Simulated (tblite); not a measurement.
## Run report: C6H6S3Si, geometry relaxation

System: C6H6S3Si, SMILES [SiH3]Sc1cc2sccc2s1.
Method: GFN2-xTB geometry optimisation, gas phase (tblite 0.8.0).

It belongs to a series of runs on one base structure; here: H on C replaced by SSiH3.

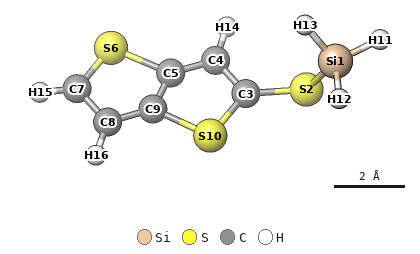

Fig. 1: The structure as given in the input (ball-and-stick view, seen at a tilt; atoms are numbered from 1 in the order of the input). Bond lengths as drawn: C–C 1.23 to 1.37 Å, C–H 1.08 to 1.09 Å, C–S 1.60 to 1.89 Å, H–Si 1.46 to 1.48 Å and S–Si 2.16 Å.

### Input file
```
{"job": {"kind": "relax", "xc": "GFN2-xTB", "basis": "xTB"}, "charge": 0, "multiplicity": 1}
Si     3.920500    -0.522600     0.292000
S      2.541600     0.210100    -1.199600
C      0.868400     0.106100    -0.685100
C      0.173100     1.086100    -0.042300
C     -1.105800     0.731200     0.231300
S     -2.636500     1.485300     1.050800
C     -3.736500     0.330800     0.888100
C     -3.037700    -0.644700     0.235200
C     -1.742400    -0.291900    -0.024800
S     -0.281200    -1.080700    -0.849700
H      5.227200     0.101800     0.116800
H      3.987400    -1.989200     0.190000
H      3.455300    -0.192400     1.658800
H      0.620200     2.035700     0.249600
H     -4.771900     0.240900     1.183900
H     -3.489200    -1.597500    -0.038900
```

The first line tells a small driver script what to run in tblite; the rest is the geometry in Å.

Command:
```bash
OMP_NUM_THREADS=1 python <driver script> task.json out
```

### The program's output
```
step      E/eV     max force
  0    -741.58133   10.243
  1    -743.76518    4.712
  2    -744.36856    1.962
  3    -744.62877    1.231
  4    -744.73294    1.275
  5    -744.87929    0.832
  6    -744.93483    0.538
  7    -744.96522    0.385
  8    -744.97768    0.358
  9    -744.99512    0.471
 10    -745.01218    0.553
 11    -745.02926    0.425
 12    -745.03956    0.244
 13    -745.04703    0.249
 14    -745.05266    0.253
 15    -745.05757    0.156
 16    -745.06196    0.131
 17    -745.06603    0.173
 18    -745.07035    0.196
 19    -745.07493    0.172
 20    -745.07884    0.128
 21    -745.08150    0.122
 22    -745.08335    0.108
 23    -745.08517    0.111
 24    -745.08745    0.137
 25    -745.09002    0.114
 26    -745.09227    0.129
 27    -745.09402    0.119
 28    -745.09564    0.103
 29    -745.09748    0.105
 30    -745.09954    0.103
 31    -745.10135    0.093
 32    -745.10266    0.087
 33    -745.10366    0.075
 34    -745.10456    0.098
 35    -745.10536    0.092
 36    -745.10610    0.066
 37    -745.10686    0.073
 38    -745.10779    0.077
 39    -745.10890    0.115
 40    -745.11008    0.106
 41    -745.11123    0.075
 42    -745.11237    0.085
 43    -745.11360    0.102
 44    -745.11494    0.120
 45    -745.11632    0.122
 46    -745.11775    0.120
 47    -745.11940    0.099
 48    -745.12157    0.153
 49    -745.12426    0.176
 50    -745.12694    0.130
 51    -745.12898    0.087
 52    -745.13035    0.089
 53    -745.13168    0.089
 54    -745.13343    0.113
 55    -745.13525    0.099
 56    -745.13661    0.076
 57    -745.13732    0.067
 58    -745.13757    0.056
 59    -745.13784    0.034
 60    -745.13803    0.027
 61    -745.13824    0.032
 62    -745.13847    0.042
 63    -745.13867    0.033
 64    -745.13879    0.022
 65    -745.13887    0.027
 66    -745.13896    0.032
 67    -745.13911    0.038
 68    -745.13934    0.041
 69    -745.13961    0.043
 70    -745.13986    0.036
 71    -745.14007    0.036
 72    -745.14029    0.038
 73    -745.14048    0.036
 74    -745.14066    0.033
 75    -745.14084    0.039
 76    -745.14112    0.054
 77    -745.14161    0.078
 78    -745.14235    0.083
 79    -745.14314    0.074
 80    -745.14383    0.077
 81    -745.14454    0.064
 82    -745.14544    0.080
 83    -745.14645    0.076
 84    -745.14742    0.087
 85    -745.14822    0.091
 86    -745.14918    0.100
 87    -745.15035    0.105
 88    -745.15193    0.052
 89    -745.15246    0.048
 90    -745.15285    0.047
 91    -745.15316    0.039
 92    -745.15347    0.068
 93    -745.15377    0.029
 94    -745.15398    0.026
 95    -745.15405    0.026
 96    -745.15414    0.024
 97    -745.15423    0.020
 98    -745.15432    0.016
 99    -745.15437    0.014
100    -745.15439    0.013
101    -745.15441    0.012
102    -745.15445    0.013
103    -745.15452    0.018
104    -745.15462    0.022
105    -745.15472    0.026
106    -745.15481    0.024
107    -745.15492    0.025
108    -745.15505    0.028
109    -745.15524    0.045
110    -745.15555    0.060
111    -745.15608    0.079
112    -745.15696    0.078
113    -745.15810    0.111
114    -745.15946    0.115
115    -745.16049    0.097
116    -745.16102    0.153
117    -745.16201    0.088
118    -745.16292    0.062
119    -745.16487    0.087
120    -745.16666    0.136
121    -745.16822    0.070
122    -745.16950    0.082
123    -745.17146    0.136
124    -745.17296    0.113
125    -745.17489    0.105
126    -745.17735    0.103
127    -745.17759    0.168
128    -745.17870    0.242
129    -745.18033    0.069
130    -745.18152    0.088
131    -745.18256    0.087
132    -745.18376    0.076
133    -745.18437    0.069
134    -745.18467    0.081
135    -745.18543    0.043
136    -745.18569    0.037
137    -745.18589    0.042
138    -745.18603    0.038
139    -745.18619    0.032
140    -745.18631    0.035
141    -745.18643    0.031
142    -745.18659    0.035
143    -745.18676    0.033
144    -745.18689    0.031
145    -745.18705    0.030
146    -745.18722    0.046
147    -745.18736    0.037
148    -745.18749    0.037
149    -745.18760    0.036
150    -745.18773    0.028
151    -745.18785    0.019
152    -745.18790    0.016
153    -745.18794    0.014
154    -745.18798    0.013
155    -745.18801    0.012
156    -745.18804    0.013
157    -745.18808    0.013
158    -745.18814    0.013
159    -745.18821    0.019
160    -745.18826    0.021
161    -745.18830    0.014
162    -745.18833    0.016
163    -745.18836    0.009
```

### Trajectory as extended XYZ (Å, eV, eV/Å), 7 of the 164 frames kept, from step=0 to step=163
```
16
Properties=species:S:1:pos:R:3:forces:R:3 step=0 energy=-741.58133
Si    3.9205   -0.5226    0.2920   -0.0780  -0.4640   0.9450
S     2.5416    0.2101   -1.1996   -0.0080   0.0230  -0.4590
C     0.8684    0.1061   -0.6851   -0.0950   1.5470   1.1460
C     0.1731    1.0861   -0.0423    2.4500   2.7880   0.6120
C    -1.1058    0.7312    0.2313   -1.6060   9.0020   4.4350
S    -2.6365    1.4853    1.0508    2.8840   7.0860   2.2250
C    -3.7365    0.3308    0.8881   -0.6860  -3.2900  -1.2190
C    -3.0377   -0.6447    0.2352   -2.1990  -2.7120  -0.5020
C    -1.7424   -0.2919   -0.0248    0.7000  -9.2410  -4.3620
S    -0.2812   -1.0807   -0.8497   -1.5980  -5.5770  -1.9110
H     5.2272    0.1018    0.1168   -0.2590   0.0570  -0.3140
H     3.9874   -1.9892    0.1900   -0.0520   0.2650  -0.1210
H     3.4553   -0.1924    1.6588   -0.0810   0.0150  -0.4430
H     0.6202    2.0357    0.2496   -0.2370  -0.2310  -0.0670
H    -4.7719    0.2409    1.1839    0.4990   0.5320   0.0750
H    -3.4892   -1.5975   -0.0389    0.3650   0.2000  -0.0390
16
Properties=species:S:1:pos:R:3:forces:R:3 step=27 energy=-745.09402
Si    3.7183   -0.5492    0.3016    0.0320  -0.0140   0.0440
S     2.4208    0.2283   -1.2398    0.0640  -0.0330   0.0390
C     0.8197    0.1384   -0.5348   -0.0540   0.0200  -0.1040
C     0.1755    1.1614    0.0919    0.0230   0.0070   0.0010
C    -1.1634    0.8307    0.3688    0.0210   0.0040   0.0350
S    -2.5025    1.6520    1.0864   -0.0340  -0.0060   0.0270
C    -3.5226    0.2822    0.7905    0.0100  -0.0060   0.0000
C    -2.8824   -0.7510    0.1869   -0.0380  -0.0130  -0.0150
C    -1.5296   -0.4407   -0.0548   -0.0310   0.0020  -0.0360
S    -0.2087   -1.2554   -0.8116    0.0600  -0.0230   0.0210
H     4.9588    0.1240   -0.0494   -0.0130  -0.0580   0.0440
H     3.7957   -2.0040    0.2146   -0.0410   0.0400  -0.0590
H     3.1719   -0.1588    1.5948   -0.0300   0.0560  -0.0490
H     0.6481    2.0971    0.3220   -0.0190   0.0330   0.0170
H    -4.5548    0.3289    1.0798    0.0530   0.0330   0.0140
H    -3.3524   -1.6749   -0.0910   -0.0040  -0.0430   0.0200
16
Properties=species:S:1:pos:R:3:forces:R:3 step=54 energy=-745.13343
Si    3.5079   -0.5634    0.3609   -0.0580   0.0010   0.0180
S     2.5116    0.3874   -1.2990   -0.0750  -0.0340   0.0050
C     0.8671    0.2645   -0.6928    0.0310   0.0190  -0.0430
C     0.2068    1.2498   -0.0271    0.0370   0.0100  -0.0300
C    -1.1027    0.8579    0.2994   -0.0020  -0.0090   0.0140
S    -2.4211    1.5970    1.1258   -0.0840   0.0680   0.0340
C    -3.3909    0.1825    0.8812    0.0330   0.0110   0.0720
C    -2.7472   -0.8113    0.2168   -0.0450   0.0250  -0.0090
C    -1.4346   -0.4236   -0.1207    0.0050  -0.0340   0.0020
S    -0.1092   -1.1733   -0.9366    0.0890  -0.0040  -0.0480
H     4.8947   -0.1845    0.1756    0.0130  -0.0140  -0.0220
H     3.2398   -1.9900    0.2597    0.0280  -0.0570   0.0020
H     2.8916   -0.0075    1.5581    0.0290   0.0190   0.0360
H     0.6491    2.1991    0.2046   -0.0070   0.0520   0.0160
H    -4.3864    0.1853    1.2799    0.0030  -0.0460  -0.0560
H    -3.1840   -1.7609   -0.0297    0.0020  -0.0070   0.0090
16
Properties=species:S:1:pos:R:3:forces:R:3 step=82 energy=-745.14544
Si    3.4957   -0.6140    0.3602    0.0530  -0.0170   0.0290
S     2.5300    0.4677   -1.2333   -0.0710   0.0370  -0.0080
C     0.8773    0.3515   -0.6536    0.0470   0.0240  -0.0080
C     0.1689    1.3376   -0.0382    0.0160   0.0000  -0.0170
C    -1.1346    0.9094    0.2767    0.0030  -0.0310   0.0170
S    -2.4991    1.6124    1.0691   -0.0370   0.0020  -0.0070
C    -3.3967    0.1440    0.8628    0.0070  -0.0160   0.0160
C    -2.7031   -0.8340    0.2276   -0.0160  -0.0140   0.0270
C    -1.4058   -0.3983   -0.1055    0.0000  -0.0440   0.0010
S    -0.0383   -1.1276   -0.8668    0.0110  -0.0050  -0.0390
H     4.9008   -0.4258    0.0428   -0.0420   0.0240   0.0370
H     3.0810   -2.0081    0.2893   -0.0340  -0.0200  -0.0080
H     3.0364    0.0096    1.5970    0.0550  -0.0160  -0.0150
H     0.5702    2.3101    0.1745    0.0010   0.0220  -0.0070
H    -4.3979    0.0854    1.2415    0.0040   0.0680  -0.0090
H    -3.0925   -1.8110    0.0119    0.0030  -0.0130  -0.0070
16
Properties=species:S:1:pos:R:3:forces:R:3 step=109 energy=-745.15524
Si    3.5566   -0.6783    0.3230   -0.0120  -0.0420  -0.0110
S     2.5426    0.6204   -1.0723   -0.0110  -0.0020  -0.0040
C     0.8878    0.4315   -0.5315    0.0240   0.0000   0.0030
C     0.1023    1.4166   -0.0169    0.0020   0.0000  -0.0220
C    -1.1912    0.9414    0.2688   -0.0080   0.0050  -0.0130
S    -2.6283    1.6424    0.9189   -0.0180   0.0100   0.0160
C    -3.4517    0.1248    0.7784    0.0070   0.0130   0.0140
C    -2.6811   -0.8685    0.2669    0.0000  -0.0060  -0.0120
C    -1.3843   -0.4017   -0.0296   -0.0050   0.0110   0.0030
S     0.0504   -1.1029   -0.6934   -0.0120  -0.0030   0.0290
H     4.9176   -0.6311   -0.1768    0.0090   0.0210   0.0200
H     2.9497   -1.9997    0.2294   -0.0040   0.0140  -0.0080
H     3.3732   -0.1024    1.6500    0.0070  -0.0030  -0.0050
H     0.4420    2.4223    0.1419    0.0040   0.0080   0.0050
H    -4.4750    0.0689    1.0935    0.0170  -0.0080  -0.0080
H    -3.0182   -1.8749    0.1055    0.0010  -0.0200  -0.0060
16
Properties=species:S:1:pos:R:3:forces:R:3 step=136 energy=-745.18569
Si    3.5508   -0.8836    0.1720   -0.0130  -0.0190   0.0170
S     2.6140    0.8818   -0.6539    0.0010  -0.0030   0.0110
C     0.9325    0.6113   -0.2707    0.0180   0.0090   0.0120
C    -0.0063    1.5898   -0.1326    0.0110   0.0330   0.0140
C    -1.2727    1.0474    0.1555   -0.0040   0.0320  -0.0140
S    -2.8398    1.7066    0.4575    0.0150   0.0220  -0.0150
C    -3.4888    0.1136    0.6598   -0.0130  -0.0040  -0.0070
C    -2.5698   -0.8739    0.5092   -0.0150  -0.0270   0.0140
C    -1.2982   -0.3383    0.2271   -0.0070  -0.0280  -0.0080
S     0.2739   -1.0006   -0.0657   -0.0090  -0.0260  -0.0210
H     4.9546   -0.5432    0.0304    0.0010   0.0110  -0.0030
H     3.1485   -2.0335   -0.6274   -0.0010   0.0100  -0.0050
H     3.1032   -0.9957    1.5549    0.0070   0.0120  -0.0230
H     0.2100    2.6373   -0.2265    0.0130  -0.0140   0.0020
H    -4.5325    0.0129    0.8791   -0.0140  -0.0100   0.0020
H    -2.7870   -1.9230    0.5874    0.0110   0.0040   0.0210
16
Properties=species:S:1:pos:R:3:forces:R:3 step=163 energy=-745.18836
Si    3.5641   -0.9239    0.0990   -0.0020   0.0050  -0.0020
S     2.6417    0.9701   -0.3849    0.0080  -0.0020   0.0040
C     0.9477    0.6600   -0.1061   -0.0070   0.0050   0.0020
C    -0.0261    1.6150   -0.1215   -0.0030  -0.0050  -0.0010
C    -1.2947    1.0570    0.1233   -0.0030  -0.0010   0.0030
S    -2.8988    1.6849    0.2450    0.0080   0.0010   0.0020
C    -3.5148    0.0966    0.5644    0.0020  -0.0060  -0.0010
C    -2.5588   -0.8671    0.5787   -0.0020  -0.0020  -0.0040
C    -1.2871   -0.3168    0.3256    0.0000   0.0030   0.0060
S     0.3211   -0.9477    0.2055   -0.0060   0.0020  -0.0040
H     4.9651   -0.5861   -0.0750    0.0030   0.0010   0.0020
H     3.0791   -1.9118   -0.8552   -0.0010  -0.0040   0.0020
H     3.1999   -1.2479    1.4716    0.0010   0.0010  -0.0050
H     0.1690    2.6559   -0.2960    0.0070  -0.0010  -0.0040
H    -4.5679   -0.0196    0.7242   -0.0040  -0.0050  -0.0010
H    -2.7471   -1.9096    0.7575   -0.0010   0.0080   0.0020
```

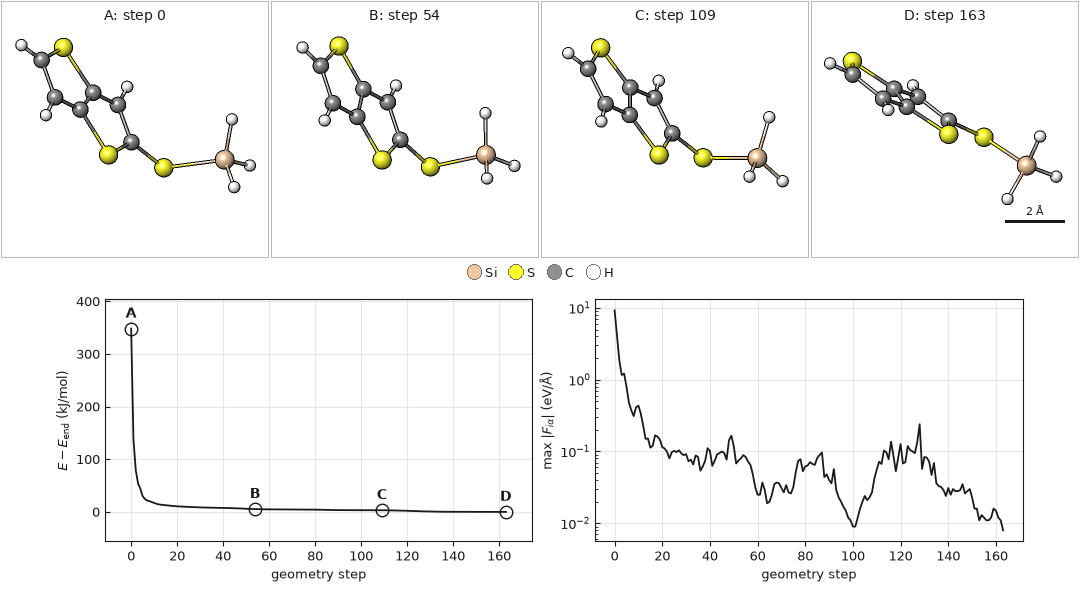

Fig. 2: Frames of the relaxation (ball-and-stick view, seen at a tilt) above the curves, on which the letters mark them (steps are counted from 0).

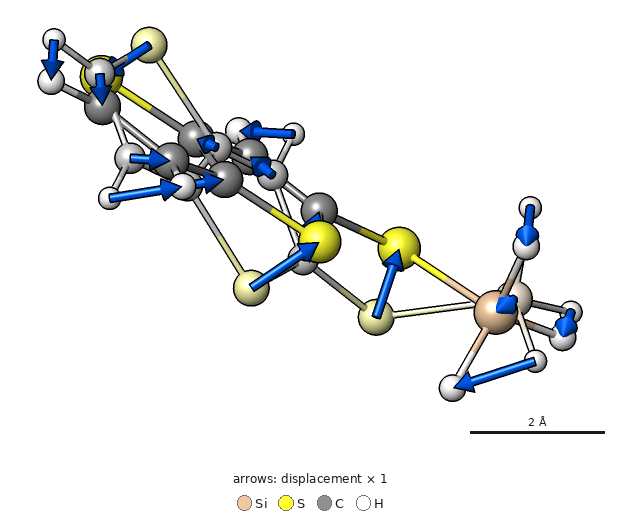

Fig. 3: Start (faint) and end (solid) with the displacements as blue arrows, at true length (ball-and-stick view, seen at a tilt). The two geometries are laid on each other by the best rigid fit. H12 moves most after the best rigid fit: 1.31 Å. Largest moves by element: H 1.31 Å, S 1.24 Å, C 0.81 Å, Si 0.53 Å. Distances before and after: C5–S6 1.893 → 1.727 Å, C5–C9 1.232 → 1.389 Å, S6–C7 1.603 → 1.733 Å, C9–S10 1.854 → 1.732 Å. Among the angles that change: S6–C5–C9 90.2° → 110.8°, C5–C9–S10 92.2° → 110.8°, C5–C9–C8 131.6° → 114.1°. After 163 geometry steps the energy has fallen by 348.0 kJ/mol. Largest force component: 9.2 eV/Å at the start, 0.008 eV/Å at the end. (Atoms are counted from 1 in the order of the input.)

### Results in brief

```tsv
quantity	value
outcome	converged
total energy	−745.1884 eV
hardware	1 CPU thread, shared host
wall time	6.5 s
peak memory	0.18 GiB
```

Hardware: one thread of Intel Xeon at 2.5 GHz. The machine was shared with other jobs.
